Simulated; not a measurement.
# Run report: HoSb, single-point calculation (part 1 of 2)

HoSb (Fm-3m, 2 atoms in the cell), computed with DFT, RPBE, plane waves, PAW.

The structure was built on a prototype by a generator; it need not be a known phase. The run did not end well. Figures and captions count atoms from 1; the log counts them from 0 in places.

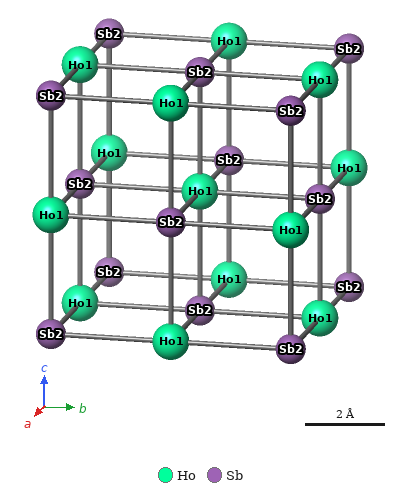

Fig. 1: The input geometry (ball-and-stick view of the cell 4 times as large as that of the calculation, set on its symmetry axes, seen slightly off an axis; atoms are numbered from 1 in the order of the input). An atom can appear more than once, as a periodic image.

**Input file**
```yaml
crystal:
  lattice:
    - [0.0, 3.1280879851, 3.1280879851]
    - [3.1280879851, 0.0, 3.1280879851]
    - [3.1280879851, 3.1280879851, 0.0]
  atoms:
    - { symbol: Ho, position: [0.5, 0.5, 0.5], spin: 4.0 }
    - { symbol: Sb, position: [0.0, 0.0, 0.0] }
basis:
  ecutwfc: 420
  ecutrho_ratio: 4
kpoints:
  mp_grid: { grid: [10, 10, 10] }
hamiltonian:
  xc: rpbe
scf:
  occupations: { method: gaussian, width: 0.05 }
output:
  forces: true
  stress: true
magnetization:
  spin_polarized: true
```

Machine: 2 threads of Arm Neoverse N1, 24 GiB of memory available, shared host.

Launched with:
```bash
dft run input.yaml --threads 2 --pin off --max-ram 2662MiB --backend cpu --events-out ev --progress --plain --runs-dir out
```

**Log**
```
Warning: where this run starts from atoms, the 4f shell of Ho (site 0, from 0) starts with a moment of 3.52 μB, by Hund's first rule and in the place of the 4.00 μB that the deck gives it, the electrons of either spin spread evenly over its orbitals. The first iterations hold it so, then one of them chooses the order of the orbitals in the run's own bands; that SCF has its whole band count from the start. To start from spheres of the given moment, with no order chosen, type scf.initial_density.shell_occupations: []
Engine: dft, aarch64-unknown-linux-gnu
Pseudopotentials: kind: paw
Pseudopotential: Ho, paw, valence charge 21, recommended cutoff 420 eV (normal), Ho.paw
Pseudopotential: Sb, paw, valence charge 15, recommended cutoff 420 eV (normal), Sb.paw
Functional definition: RPBE
  parameter kappa = 0.804
  parameter beta = 0.06672455060314922
  exchange = rpbe_x(kappa = kappa, mu = beta*pi^2/3)
  correlation = pbe_c(beta = beta)
Crystal: 2 atoms, lattice volume = 61.216 Å³
Basis set: ecut = 420 eV, 1243 PW (Γ), exchange–correlation on 60×60×60 points (8 copies of the dense FFT grid, shifted against one another)
Bands: 24, of which v1, the nominal top of the filled ones, is band 18 counted from 1 (17 counted from 0)
Symmetry: 48 space group operations
Space group: Fm-3m (ITA 225), of the structure as read, at distance tolerance 3.9e-5 Å
Magnetic group: BNS 225.116 (UNI 1618), of the structure as read, at distance tolerance 3.9e-5 Å
k-points: 47 of 1000
Non-local potential: Ho, projectors of the file, l = 0: 3, l = 1: 2, l = 2: 2, l = 3: 3
Non-local potential: Sb, projectors of the file, l = 0: 2, l = 1: 2, l = 2: 2, l = 3: 2
PAW form: soft (Blöchl's): semilocal exchange-correlation on the pseudo side does not see the compensation charge
PAW frozen core: Ho, regenerated for the run's functional, and the local potential with it (the file was generated under x = pbe(κ = 0.804, μ = 0.2195149727645171), c = pbe(β = 0.06672455060314922))
PAW frozen core: Sb, regenerated for the run's functional, and the local potential with it (the file was generated under x = pbe(κ = 0.804, μ = 0.2195149727645171), c = pbe(β = 0.06672455060314922))
PAW one-centre angular grid: Ho, 590 points (default); XC on 64 Gauss nodes
PAW one-centre angular grid: Sb, 590 points (default); XC on 64 Gauss nodes
Initial density: superposition of atomic densities (chi_scale 0.1, normalization cell, long waves kept (reshape's long-wave potential 0.00 eV rms))
Initial wavefunctions: pseudopotential atomic-orbital guess
Functional: x = rpbe, c = pbe(β = 0.06672455060314922)
SCF iter   1: F=—  HF=-17828.105205 eV  |F-HF|=—  |Δ(HF+E_count)|=         —  Δρ=2.51e-2 (↑2.51e-2 ↓2.28e-2)  dr2=2.15e0  dr2_m=2.57e-3  M=3.550 μB ∫|m|=3.550 μB  β_m=0.30  ethr=3.10e-3  ⟨swp⟩=5.5  Hψ=9539  notcnv=0
preconditioner: auto → Kerker (q_TF=auto, 2.497 Å⁻¹)  [metal: Δε(μ)=0.009 eV  Ē_g=15.508 eV  σ=0.050 eV  W_gap=0.10  n_scr=14 (ndim 8)  ℏωp=27.7 eV  f_vac=0.000  D(μ)=3.64/eV (n_scr^D=26)]
spin=Collinear: Kerker preconditioning applied to the charge; magnetization (m = ρ↑ − ρ↓) channel mixes plain (no charge-response kernel on spin).
SCF iter   2: F=—  HF=-17825.484009 eV  |F-HF|=—  |Δ(HF+E_count)|=    2.62e0  Δρ=1.54e-2 (↑1.54e-2 ↓1.28e-2)  dr2=7.80e-1  dr2_m=5.61e-3  M=3.598 μB ∫|m|=3.598 μB  β_m=0.43  ethr=3.10e-3  ⟨swp⟩=2.9  Hψ=4351  notcnv=0  defer=122
SCF iter   3: F=—  HF=-17825.197763 eV  |F-HF|=—  |Δ(HF+E_count)|=   2.86e-1  Δρ=8.25e-3 (↑8.25e-3 ↓6.36e-3)  dr2=1.94e-1  dr2_m=2.20e-3  M=3.624 μB ∫|m|=3.624 μB  β_m=0.45  ethr=2.17e-3  ⟨swp⟩=4.0  Hψ=5290  notcnv=0  defer=51
SCF iter   4: F=—  HF=-17825.308719 eV  |F-HF|=—  |Δ(HF+E_count)|=   1.11e-1  Δρ=5.68e-3 (↑2.51e-3 ↓5.68e-3)  dr2=1.72e-2  dr2_m=3.46e-3  M=3.676 μB ∫|m|=3.676 μB  β_m=0.72  ethr=5.38e-4  ⟨swp⟩=3.1  Hψ=4844  notcnv=0  defer=51
SCF iter   5: F=—  HF=-17825.324916 eV  |F-HF|=—  |Δ(HF+E_count)|=   1.62e-2  Δρ=6.15e-3 (↑1.23e-3 ↓6.15e-3)  dr2=2.42e-2  dr2_m=4.60e-3  M=3.731 μB ∫|m|=3.731 μB  β_m=0.62  ethr=4.78e-5  ⟨swp⟩=2.7  Hψ=5358  notcnv=0  defer=17
SCF iter   6: F=—  HF=-17825.225425 eV  |F-HF|=—  |Δ(HF+E_count)|=   9.95e-2  Δρ=9.54e-4 (↑9.54e-4 ↓9.19e-4)  dr2=9.63e-4  dr2_m=2.56e-4  M=3.760 μB ∫|m|=3.760 μB  β_m=0.83  ethr=4.78e-5  ⟨swp⟩=3.0  Hψ=4873  notcnv=0  defer=18
SCF iter   7: F=—  HF=-17825.226242 eV  |F-HF|=—  |Δ(HF+E_count)|=         —  Δρ=1.77e-2 (↑4.97e-4 ↓1.77e-2)  dr2=2.81e-2  dr2_m=4.46e-2  M=3.757 μB ∫|m|=3.765 μB  β_m=0.83  ethr=2.67e-6  ⟨swp⟩=2.2  Hψ=3595  notcnv=0  defer=17
Mixer restart at iter 7: flushing history
SCF iter   8: F=—  HF=-17826.021224 eV  |F-HF|=—  |Δ(HF+E_count)|=         —  Δρ=1.08e-2 (↑1.57e-3 ↓1.08e-2)  dr2=5.82e-2  dr2_m=1.93e-2  M=3.825 μB ∫|m|=3.833 μB  β_m=0.83  ethr=2.67e-6  ⟨swp⟩=3.9  Hψ=5993  notcnv=0  defer=26
Mixer restart at iter 8: flushing history
SCF iter   9: F=—  HF=-17826.058537 eV  |F-HF|=—  |Δ(HF+E_count)|=         —  Δρ=2.64e-3 (↑1.99e-3 ↓2.64e-3)  dr2=7.01e-3  dr2_m=1.04e-4  M=3.803 μB ∫|m|=3.810 μB  β_m=0.83  ethr=2.67e-6  ⟨swp⟩=3.3  Hψ=6901  notcnv=0  defer=70
Mixer restart at iter 9: flushing history
SCF iter  10: F=—  HF=-17826.081553 eV  |F-HF|=—  |Δ(HF+E_count)|=   2.30e-2  Δρ=5.27e-3 (↑3.91e-3 ↓5.27e-3)  dr2=4.15e-2  dr2_m=3.65e-4  M=3.823 μB ∫|m|=3.830 μB  β_m=0.58  ethr=2.67e-6  ⟨swp⟩=5.3  Hψ=7597  notcnv=0  defer=70  recentre
SCF iter  11: F=—  HF=-17826.047858 eV  |F-HF|=—  |Δ(HF+E_count)|=   3.37e-2  Δρ=5.74e-4 (↑3.63e-4 ↓5.74e-4)  dr2=3.41e-4  dr2_m=1.89e-5  M=3.809 μB ∫|m|=3.816 μB  β_m=0.79  ethr=2.67e-6  ⟨swp⟩=3.9  Hψ=7350  notcnv=0  defer=71
SCF iter  12: F=—  HF=-17826.048288 eV  |F-HF|=—  |Δ(HF+E_count)|=   4.31e-4  Δρ=6.82e-4 (↑1.37e-4 ↓6.82e-4)  dr2=2.37e-4  dr2_m=5.20e-5  M=3.806 μB ∫|m|=3.813 μB  β_m=0.89  ethr=9.48e-7  ⟨swp⟩=2.0  Hψ=4141  notcnv=0  defer=71
SCF iter  13: F=—  HF=-17826.048872 eV  |F-HF|=—  |Δ(HF+E_count)|=   5.84e-4  Δρ=2.19e-4 (↑6.39e-5 ↓2.19e-4)  dr2=5.96e-5  dr2_m=3.93e-6  M=3.799 μB ∫|m|=3.806 μB  β_m=0.95  ethr=6.57e-7  ⟨swp⟩=2.0  Hψ=4121  notcnv=0  defer=71
SCF iter  14: F=—  HF=-17826.048858 eV  |F-HF|=—  |Δ(HF+E_count)|=   1.39e-5  Δρ=5.70e-5 (↑1.89e-5 ↓5.70e-5)  dr2=2.07e-6  dr2_m=6.47e-7  M=3.800 μB ∫|m|=3.807 μB  β_m=0.94  ethr=1.65e-7  ⟨swp⟩=2.0  Hψ=3951  notcnv=0  defer=71
SCF iter  15: F=—  HF=-17826.048863 eV  |F-HF|=—  |Δ(HF+E_count)|=   4.12e-6  Δρ=2.63e-5 (↑6.43e-6 ↓2.63e-5)  dr2=4.52e-7  dr2_m=1.18e-7  M=3.799 μB ∫|m|=3.806 μB  β_m=0.97  ethr=5.75e-9  ⟨swp⟩=2.0  Hψ=3967  notcnv=0  defer=71
SCF iter  16: F=—  HF=-17826.048864 eV  |F-HF|=—  |Δ(HF+E_count)|=   1.15e-6  Δρ=4.49e-6 (↑3.33e-6 ↓4.49e-6)  dr2=5.35e-8  dr2_m=3.53e-10  M=3.799 μB ∫|m|=3.806 μB  β_m=0.99  ethr=1.26e-9  ⟨swp⟩=2.0  Hψ=4066  notcnv=0  defer=71
SCF iter  17: F=—  HF=-17826.048864 eV  |F-HF|=—  |Δ(HF+E_count)|=   6.61e-9  Δρ=1.70e-6 (↑1.16e-6 ↓1.70e-6)  dr2=4.51e-9  dr2_m=5.13e-10  M=3.799 μB ∫|m|=3.806 μB  β_m=0.99  ethr=1.49e-10  ⟨swp⟩=2.0  Hψ=3944  notcnv=0  defer=71
SCF iter  18: F=-17826.048864 eV  HF=-17826.048864 eV  |F-HF|=1.39e-8  |Δ(HF+E_count)|=   1.13e-8  Δρ=4.98e-6 (↑5.15e-7 ↓4.98e-6)  dr2=1.49e-8  dr2_m=3.34e-9  M=3.799 μB ∫|m|=3.806 μB  ethr=1.25e-11  ⟨swp⟩=2.1  Hψ=7700  notcnv=0
SCF 1 converged in 18 iterations: F = -17826.048864 eV  dr2 = 1.49e-8
  greatest PAW one-centre occupation: 0.998 electrons in one spin orbital (limit 2), on the Ho atom at site 0 (counted from 0), in its partial waves of l = 0
Symmetry: 8 space group operations
k-points: 171 of 1000
```

Timing: the run behind this (2 atoms in its input) was stopped at its time limit after 4.1 min of wall time on 2 threads of Arm Neoverse N1. The machine was shared, and the program was a development build.
